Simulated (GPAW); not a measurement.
# A Sn chain with a Cu atom bridging one bond: relaxation, then transmission at several levels

Aim: the conductance of a Sn chain with a Cu atom bridging one bond after relaxation, and whether geometry, basis or functional moves it most.

Method: GPAW LCAO, PAW setups; relaxation of the junction within the symmetry of its start, lead ends held, in the first sound run; inputs show where later runs differ, in GPAW 26.7.0.

**1. The starting structure**

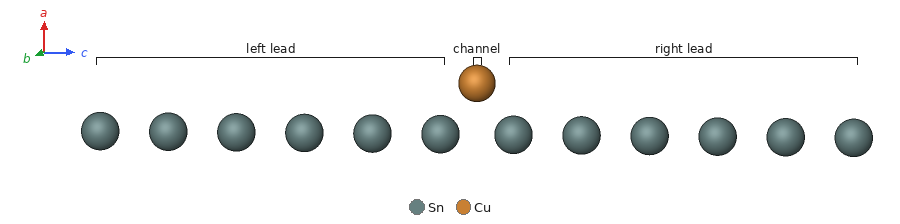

Start, viewed from the side, with the c axis across the page; tin teal, copper orange.

The cell holds 13 atoms: 12 Sn and 1 Cu. Cell: a = 9.000 Å, b = 9.000 Å, c = 33.200 Å, α = 90.0°, β = 90.0°, γ = 90.0°. Regions: left lead, 6 atoms (6 Sn); channel, 1 atom (1 Cu); right lead, 6 atoms (6 Sn). Vacuum lies along a and b. The structure is stacked along c, and the current runs across the ab planes.

**2. Relaxing the atoms**

Transmission follows bond lengths closely, so the atoms between the held lead ends are relaxed first, within whatever symmetry the start has.

The input, run.py:

```python
import json
from ase import Atoms
from ase.constraints import FixAtoms
from ase.optimize import BFGS
from gpaw import GPAW, FermiDirac

device = Atoms(
    ['Sn', 'Sn', 'Sn', 'Sn', 'Sn', 'Sn', 'Cu', 'Sn', 'Sn', 'Sn', 'Sn', 'Sn', 'Sn'],
    positions=[
        [4.50000, 4.50000, 1.37500],
        [4.50000, 4.50000, 4.12500],
        [4.50000, 4.50000, 6.87500],
        [4.50000, 4.50000, 9.62500],
        [4.50000, 4.50000, 12.37500],
        [4.50000, 4.50000, 15.12500],
        [6.54273, 4.50000, 16.60000],
        [4.50000, 4.50000, 18.07500],
        [4.50000, 4.50000, 20.82500],
        [4.50000, 4.50000, 23.57500],
        [4.50000, 4.50000, 26.32500],
        [4.50000, 4.50000, 29.07500],
        [4.50000, 4.50000, 31.82500]],
    cell=[[9.0, 0.0, 0.0], [0.0, 9.0, 0.0], [0.0, 0.0, 33.2]],
    pbc=True)

device.set_constraint(FixAtoms([0, 1, 2, 3, 4, 8, 9, 10, 11, 12]))
device.calc = GPAW(mode='lcao', basis='dzp', xc='PBE', h=0.18,
                   kpts={'size': (1, 1, 3), 'gamma': True},
                   symmetry={'tolerance': 1e-3, 'extra_ids': [1, 1, 1, 1, 1, 0, 0, 0, 1, 1, 1, 1, 1]},
                   occupations=FermiDirac(0.1), maxiter=250,
                   mixer=dict(beta=0.1, nmaxold=8, weight=100.0),
                   convergence=dict(density=0.0001), txt='relax.txt')
path = []
opt = BFGS(device, maxstep=0.15)
opt.attach(lambda: path.append((device.get_potential_energy(), device.positions.tolist(), device.get_forces().tolist())))
relaxed = bool(opt.run(fmax=0.05, steps=50))
json.dump(dict(relaxed=relaxed, path=path, positions=device.positions.tolist(), moments=device.get_magnetic_moments().tolist(),
               forces=device.get_forces(apply_constraint=False).tolist()), open('result.json', 'w'))
```

The run is started by

```
$ OMP_NUM_THREADS=1 OPENBLAS_NUM_THREADS=1 python run.py
```

The log of the run:

```text
Step          Energy          fmax
BFGS:    0      -29.815178        0.434925
BFGS:    1      -29.821385        0.425932
BFGS:    2      -29.777563        0.981833
BFGS:    3      -29.852594        0.099667
BFGS:    4      -29.854055        0.059441
BFGS:    5      -29.854320        0.062726
BFGS:    6      -29.854033        0.060197
BFGS:    7      -29.854278        0.086617
BFGS:    8      -29.853996        0.183833
BFGS:    9      -29.854889        0.115565
BFGS:   10      -29.855098        0.097381
BFGS:   11      -29.855011        0.085679
BFGS:   12      -29.855504        0.098506
BFGS:   13      -29.656045        1.160528
BFGS:   14      -29.855840        0.118870
BFGS:   15      -29.856409        0.060805
BFGS:   16      -29.856934        0.046372
```

The job ended after 8.5 min (1 thread of Arm Neoverse V1, shared host; peak memory 1.5 GiB).

The steps of the relaxation:

```csv
step,energy less that of the first step (eV),largest force (eV/Å)
1,0.0000,0.4349
2,-0.0063,0.4259
3,0.0350,0.9818
4,-0.0383,0.0997
5,-0.0399,0.0594
6,-0.0403,0.0627
7,-0.0401,0.0602
8,-0.0403,0.0866
9,-0.0399,0.1838
10,-0.0409,0.1156
11,-0.0411,0.0974
12,-0.0410,0.0857
13,-0.0415,0.0985
14,0.1590,1.1605
15,-0.0417,0.1189
16,-0.0423,0.0608
17,-0.0428,0.0464
```

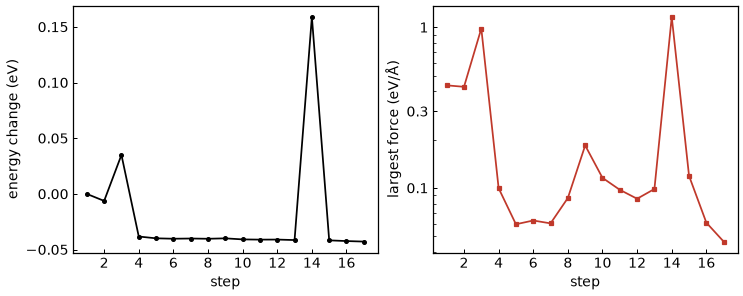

Energy and largest force along the relaxation.

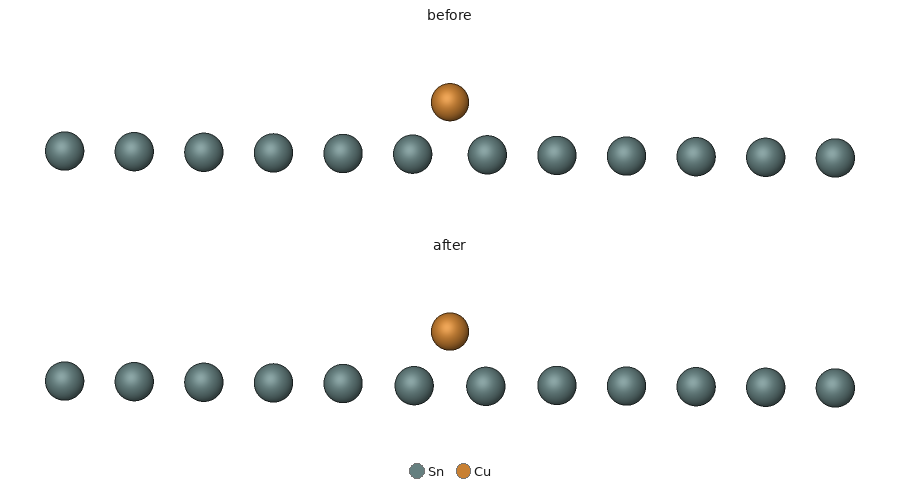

Before and after, at one scale.

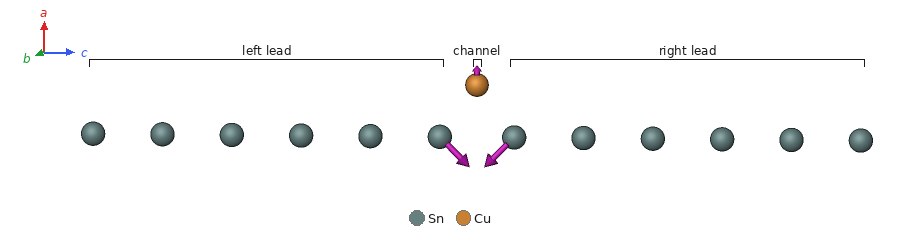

Displacements in the relaxation, exaggerated; the longest in the cell stands for 0.08 Å.

The atoms that moved most (Å):

```
atom      dx     dy      dz  length
 Sn6  -0.059  0.000   0.060   0.084
 Sn8  -0.059  0.000  -0.060   0.084
 Cu7   0.026  0.000   0.000   0.026
```

The relaxation lowered the energy of the cell by 0.0428 eV (energies extrapolated to zero smearing; the optimiser's log prints free energies). The largest force left on a free atom is 0.046 eV/Å.

**3. GPAW, dzp**

Localised orbitals split the wire into layers that couple to their neighbours alone, which is what the Green's function method needs; double zeta with polarisation is the usual level for numbers.

This step: GPAW LCAO, PAW setups; Landauer transmission from Green's functions with principal layers (ASE), zero bias (GPAW 26.7.0).

The input, run.py:

```python
import json
import numpy as np
from ase import Atoms
from ase.transport.calculators import TransportCalculator
from gpaw import GPAW, FermiDirac
from gpaw.lcao.tools import get_lcao_hamiltonian
from scipy.linalg import eigh

# The junction with lead layers at both ends, along the third cell vector
device = Atoms(
    ['Sn', 'Sn', 'Sn', 'Sn', 'Sn', 'Sn', 'Cu', 'Sn', 'Sn', 'Sn', 'Sn', 'Sn', 'Sn'],
    positions=[
        [4.50000, 4.50000, 1.37500],
        [4.50000, 4.50000, 4.12500],
        [4.50000, 4.50000, 6.87500],
        [4.50000, 4.50000, 9.62500],
        [4.50000, 4.50000, 12.37500],
        [4.44051, 4.50000, 15.18467],
        [6.56913, 4.50000, 16.60000],
        [4.44051, 4.50000, 18.01533],
        [4.50000, 4.50000, 20.82500],
        [4.50000, 4.50000, 23.57500],
        [4.50000, 4.50000, 26.32500],
        [4.50000, 4.50000, 29.07500],
        [4.50000, 4.50000, 31.82500]],
    cell=[[9.0, 0.0, 0.0], [0.0, 9.0, 0.0], [0.0, 0.0, 33.2]],
    pbc=True)

# One principal layer of the lead: the first 3 atoms of the device
lead = Atoms(
    ['Sn', 'Sn', 'Sn'],
    positions=[
        [4.50000, 4.50000, 1.37500],
        [4.50000, 4.50000, 4.12500],
        [4.50000, 4.50000, 6.87500]],
    cell=[[9.0, 0.0, 0.0], [0.0, 9.0, 0.0], [0.0, 0.0, 8.25]],
    pbc=True)

settings = dict(mode='lcao', basis='dzp', xc='PBE', h=0.2,
                occupations=FermiDirac(0.1), maxiter=250,
                mixer=dict(beta=0.1, nmaxold=8, weight=100.0),
                convergence=dict(density=0.0001))
energies = np.arange(-2, 2 + 1e-9, 0.025)
eta = 0.0001
n1, n2 = 1, 1
# k and -k transmit alike, so half of the mesh across the current serves
mesh = [(i, j) for i in range(n1) for j in range(n2) if (i, j) <= (-i % n1, -j % n2)]
weights = np.array([1 if (i, j) == (-i % n1, -j % n2) else 2 for i, j in mesh]) / (n1 * n2)

# [... helper functions left out ...]
fermi_lead = ground_state(lead, (1, 1, 14), 'lead.txt')
fermi_device = ground_state(device, (1, 1, 3), 'device.txt')
# [... loop over the mesh left out, but for ...]
        # Shift the lead onto the potential of the device's first layer
        shift = ((H[:, 0, 0] - H0[:, 0, 0]) / S0[0, 0]).real.mean()
# [...]
kT = 8.617333e-5 * 300
bias = [0.1, 0.2, 0.5, 1.0, 1.5, 2.0]
# [... integrals and printing left out ...]
```

The log of the run:

```text
basis functions: device 291, principal layer 69
Fermi level: lead -2.9469 eV, device -2.8104 eV; lead shifted by 0.0205 eV
largest coupling past the next layer 3.84e-07 eV, largest misfit of the first layer 0.028 eV
  E-E_F (eV)   T (one spin)  [channel counts left out]
    -2.000    7.9432e-01
    -1.975    8.6980e-01
    -1.950    9.2562e-01
    -1.925    9.6467e-01
    -1.900    9.8892e-01
    -1.875    9.9838e-01
    -1.850    9.8950e-01
    -1.825    9.5157e-01
    -1.800    8.5875e-01
    -1.775    6.5818e-01
    -1.750    3.0659e-01
    -1.725    1.3613e-02
    -1.700    9.9271e-02
    -1.675    3.4248e-01
    -1.650    5.3510e-01
    -1.625    6.6148e-01
[...]
1.825    1.9961e+00
     1.850    2.0068e+00
     1.875    2.0284e+00
     1.900    2.0567e+00
     1.925    2.0880e+00
     1.950    2.1198e+00
     1.975    2.1502e+00
     2.000    2.1782e+00
conductance at 300 K: 2.6922 G0 a cell; thermopower -0.9652 uV/K
current from the zero-bias T(E) at 0.1 V: 20.854 uA
current from the zero-bias T(E) at 0.2 V: 41.674 uA
current from the zero-bias T(E) at 0.5 V: 103.65 uA
current from the zero-bias T(E) at 1.0 V: 204.22 uA
current from the zero-bias T(E) at 1.5 V: 299.86 uA
current from the zero-bias T(E) at 2.0 V: 377.36 uA
```

The job ended after 60 s (1 thread; peak memory 1.1 GiB).

Numbers from this step:

```yaml
conductance: 2.692 G₀
largest_coupling_past_the_next_principal_layer: 3.84e-7 eV
largest_misfit_of_the_first_principal_layer: 0.02822 eV
shift_that_aligns_the_lead: 0.02054 eV
basis_functions_of_the_junction: 291
basis_functions_of_a_principal_layer: 69
transmission_at_the_fermi_level_one_spin: 2.694
```

One spin. Table of transmission, zone mean by energy, zero at the Fermi level:

```csv
energy (eV),"transmission, zone mean"
-2.000,0.794
-1.875,0.998
-1.800,0.859
-1.600,0.744
-1.400,0.937
-1.200,0.972
-1.000,0.984
-0.800,0.990
-0.600,2.22
-0.400,2.43
-0.200,2.59
0.000,2.69
0.200,2.73
0.400,2.75
0.600,2.77
0.800,2.82
1.000,2.87
1.175,2.90
1.200,2.90
1.400,2.84
1.500,2.74
1.600,2.54
1.800,2.00
2.000,2.18
```

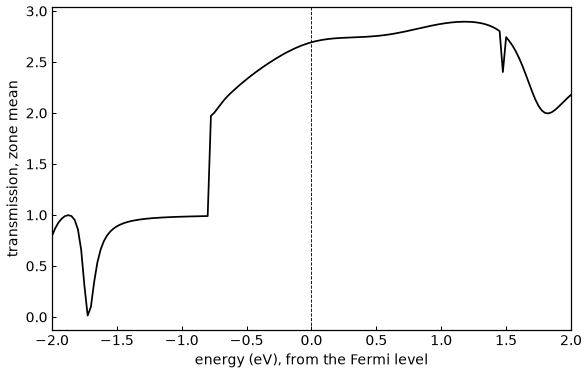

Transmission, zone mean, plotted against energy.

Not self-consistent under bias; the bias window is split evenly. Current through one cell, from the zero-bias transmission against bias:

| bias (V) | current through one cell, from the zero-bias transmission (μA) |
| --- | --- |
| 0.100 | 20.9 |
| 0.200 | 41.7 |
| 0.500 | 104 |
| 1.000 | 204 |
| 1.500 | 300 |
| 2.000 | 377 |

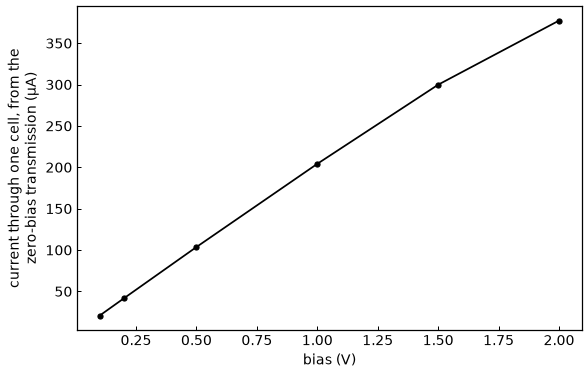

Current through one cell, from the zero-bias transmission, plotted against bias.

The transmission of the three most open eigenchannels by energy, zero at the Fermi level:

```csv
energy (eV),channel 1,channel 2,channel 3
-2.000,0.794,0,0
-1.800,0.859,0,0
-1.600,0.744,0,0
-1.400,0.937,0,0
-1.200,0.972,0,0
-1.000,0.984,0,0
-0.800,0.990,4.2e-7,1.7e-8
-0.600,0.995,0.991,0.236
-0.400,0.996,0.993,0.439
-0.200,0.996,0.995,0.598
0.000,0.997,0.997,0.701
0.200,0.998,0.997,0.740
0.400,0.998,0.993,0.755
0.600,0.999,0.986,0.787
0.800,0.999,0.982,0.840
1.000,0.999,0.987,0.889
1.200,0.999,0.994,0.902
1.400,0.999,0.998,0.845
1.600,0.999,0.999,0.541
1.800,0.999,0.997,0.00494
2.000,0.999,0.990,0.189
```

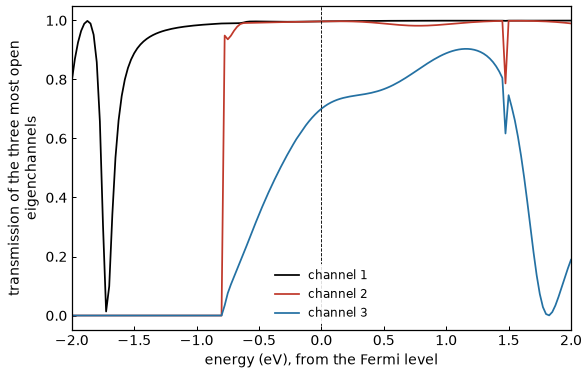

Transmission of the three most open eigenchannels, plotted against energy.

Couplings past the next layer reach 3.8e-7 eV, small enough to drop; the matrix elements of the cell's first layer differ from the bulk lead's by up to 0.028 eV. That layer keeps its own values in the calculation, and only beyond it is the lead taken as perfect. The Fermi levels of lead and junction count from different zeros of potential, one for each periodic cell; with both set to zero, the small remaining shift is what aligns them. By hand: G = 2.692 × 77.48 μS = 209 μS, a resistance of 4.79 kΩ; at 0.1 V a linear junction would pass 20.9 μA, and the integral over the bias window gives 20.9 μA.

**4. GPAW, szp: basis = "szp(dzp)"**

One radial function a shell plus polarisation makes the matrices smaller; the question is what that costs.

Changes to run.py since step 3:

```diff
@@ -38,3 +38,3 @@
 
-settings = dict(mode='lcao', basis='dzp', xc='PBE', h=0.2,
+settings = dict(mode='lcao', basis='szp(dzp)', xc='PBE', h=0.2,
                 occupations=FermiDirac(0.1), maxiter=250,
```

The log of the run:

```text
basis functions: device 177, principal layer 42
Fermi level: lead -3.2113 eV, device -3.0458 eV; lead shifted by 0.0198 eV
largest coupling past the next layer 3.63e-07 eV, largest misfit of the first layer 0.032 eV
  E-E_F (eV)   T (one spin)  [channel counts left out]
    -2.000    7.3055e-01
    -1.975    8.3460e-01
    -1.950    9.1077e-01
    -1.925    9.6180e-01
    -1.900    9.9058e-01
    -1.875    9.9806e-01
    -1.850    9.8146e-01
    -1.825    9.3153e-01
    -1.800    8.2821e-01
    -1.775    6.3827e-01
    -1.750    3.4418e-01
    -1.725    6.0427e-02
    -1.700    1.9844e-02
    -1.675    1.9547e-01
    -1.650    3.9912e-01
    -1.625    5.5581e-01
[...]
1.825    2.7068e+00
     1.850    2.6648e+00
     1.875    2.6167e+00
     1.900    2.5622e+00
     1.925    2.5016e+00
     1.950    2.4359e+00
     1.975    2.3666e+00
     2.000    2.2961e+00
conductance at 300 K: 2.6976 G0 a cell; thermopower -0.9292 uV/K
current from the zero-bias T(E) at 0.1 V: 20.896 uA
current from the zero-bias T(E) at 0.2 V: 41.757 uA
current from the zero-bias T(E) at 0.5 V: 103.84 uA
current from the zero-bias T(E) at 1.0 V: 204.47 uA
current from the zero-bias T(E) at 1.5 V: 299.56 uA
current from the zero-bias T(E) at 2.0 V: 375.8 uA
```

It took 43 s on 1 thread; peak memory 1.1 GiB.

Numbers from this step:

```
conductance                                    : 2.698 G₀
largest coupling past the next principal layer : 3.63e-7 eV
largest misfit of the first principal layer    : 0.03229 eV
shift that aligns the lead                     : 0.01982 eV
basis functions of the junction                : 177
basis functions of a principal layer           : 42
transmission at the Fermi level (one spin)     : 2.700
```

One spin. Transmission, zone mean against energy, zero at the Fermi level:

| energy (eV) | transmission, zone mean |
| --- | --- |
| -2.000 | 0.731 |
| -1.875 | 0.998 |
| -1.800 | 0.828 |
| -1.600 | 0.665 |
| -1.400 | 0.929 |
| -1.200 | 0.972 |
| -1.000 | 0.986 |
| -0.800 | 0.992 |
| -0.600 | 2.22 |
| -0.400 | 2.43 |
| -0.200 | 2.60 |
| 0.000 | 2.70 |
| 0.200 | 2.74 |
| 0.400 | 2.75 |
| 0.600 | 2.77 |
| 0.800 | 2.82 |
| 1.000 | 2.88 |
| 1.200 | 2.92 |
| 1.350 | 2.93 |
| 1.400 | 2.93 |
| 1.600 | 2.89 |
| 1.800 | 2.74 |
| 2.000 | 2.30 |

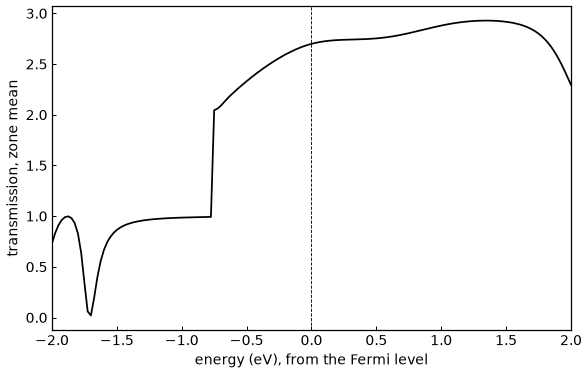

Transmission, zone mean, plotted against energy.

Not self-consistent under bias; the bias window is split evenly. The current through one cell, from the zero-bias transmission by bias:

| bias (V) | current through one cell, from the zero-bias transmission (μA) |
| --- | --- |
| 0.100 | 20.9 |
| 0.200 | 41.8 |
| 0.500 | 104 |
| 1.000 | 204 |
| 1.500 | 300 |
| 2.000 | 376 |

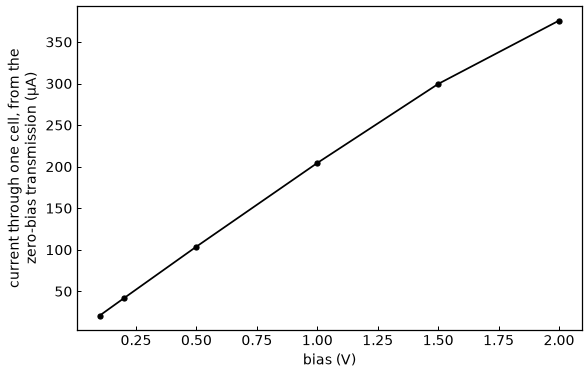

Current through one cell, from the zero-bias transmission, plotted against bias.

Table of transmission of the three most open eigenchannels by energy, zero at the Fermi level:

```csv
energy (eV),channel 1,channel 2,channel 3
-2.0000,0.731,0,0
-1.7500,0.344,0,0
-1.5000,0.864,0,0
-1.2500,0.966,0,0
-1.0000,0.986,0,0
-0.7500,0.993,0.986,0.0662
-0.5000,0.996,0.995,0.340
-0.2500,0.997,0.995,0.567
0.0000,0.998,0.997,0.705
0.2500,0.999,0.997,0.744
0.5000,0.999,0.990,0.765
0.7500,0.999,0.982,0.823
1.0000,0.999,0.986,0.894
1.2500,0.999,0.995,0.931
1.5000,0.999,0.999,0.919
1.7500,0.999,0.998,0.803
2.0000,0.999,0.990,0.306
```

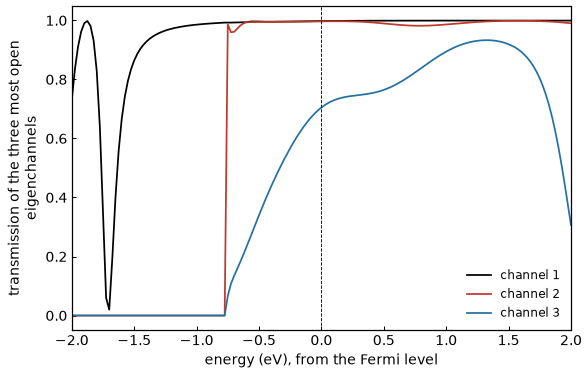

Transmission of the three most open eigenchannels, plotted against energy.

The conductance, 2.70 G₀, lies 0.2 % above that of the dzp run.

**5. GPAW, sz: basis = "sz(dzp)"**

The minimal basis is the cheapest rung: no second zeta and no polarisation.

Changes to run.py since step 4:

```diff
@@ -38,3 +38,3 @@
 
-settings = dict(mode='lcao', basis='szp(dzp)', xc='PBE', h=0.2,
+settings = dict(mode='lcao', basis='sz(dzp)', xc='PBE', h=0.2,
                 occupations=FermiDirac(0.1), maxiter=250,
```

The log of the run:

```text
basis functions: device 114, principal layer 27
Fermi level: lead -3.0929 eV, device -2.9214 eV; lead shifted by 0.0283 eV
largest coupling past the next layer 4.07e-07 eV, largest misfit of the first layer 0.049 eV
  E-E_F (eV)   T (one spin)  [channel counts left out]
    -2.000    9.9792e-01
    -1.975    9.8004e-01
    -1.950    9.0402e-01
[...]
1.975    2.6539e+00
     2.000    2.6279e+00
conductance at 300 K: 2.6403 G0 a cell; thermopower -0.8905 uV/K
current from the zero-bias T(E) at 0.1 V: 20.452 uA
current from the zero-bias T(E) at 0.2 V: 40.871 uA
current from the zero-bias T(E) at 0.5 V: 101.66 uA
current from the zero-bias T(E) at 1.0 V: 200.46 uA
current from the zero-bias T(E) at 1.5 V: 295.29 uA
current from the zero-bias T(E) at 2.0 V: 374.89 uA
```

Run time: 30 s. Hardware: 1 thread; peak memory 1 GiB.

This step gave:

- conductance: 2.640 G₀
- largest coupling past the next principal layer: 4.07e-7 eV
- largest misfit of the first principal layer: 0.04923 eV
- shift that aligns the lead: 0.02826 eV
- basis functions of the junction: 114
- basis functions of a principal layer: 27
- transmission at the Fermi level (one spin): 2.642

The conductance, 2.64 G₀, lies 1.9 % below that of the dzp run.

(Part 1 of 2 ends here.)

[Logs are printed without paths, hosts, clocks, repeated set-up lines and the standing remarks that a program may print on its own settings, such as how far it seeks lower states.]

[Hosts, paths, dates, database ids (printed as entryN), source tags and the programs' standing remarks are cut or masked in the printed files.]
